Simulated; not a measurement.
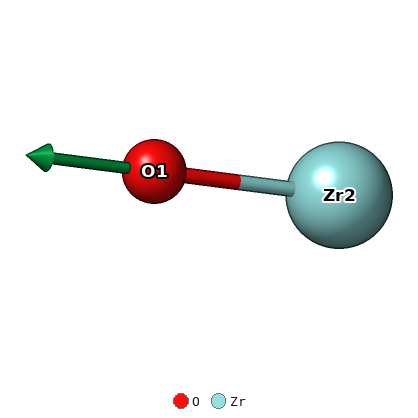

The arrows show one normal mode. The species is neutral and a spin singlet. Harmonic vibrations computed with RKS PBE0-D4/def2-TZVP, core potentials on Zr at a stationary point of the same level. Other spin states may lie lower.

Question: What kind of motion is it?

Answer: Mostly Zr–O stretching.

Question: At what wavenumber does it lie?

Answer: 1037 cm⁻¹; it is mode 1 of 1 counted from the lowest.

Run time: the PBE0-D4/def2-TZVP vibrational analysis behind this (2 atoms in its input) took 6 s (wall time) on 2 threads of AMD EPYC 7R13. The host was shared, so the time is rough. The program was a development build.
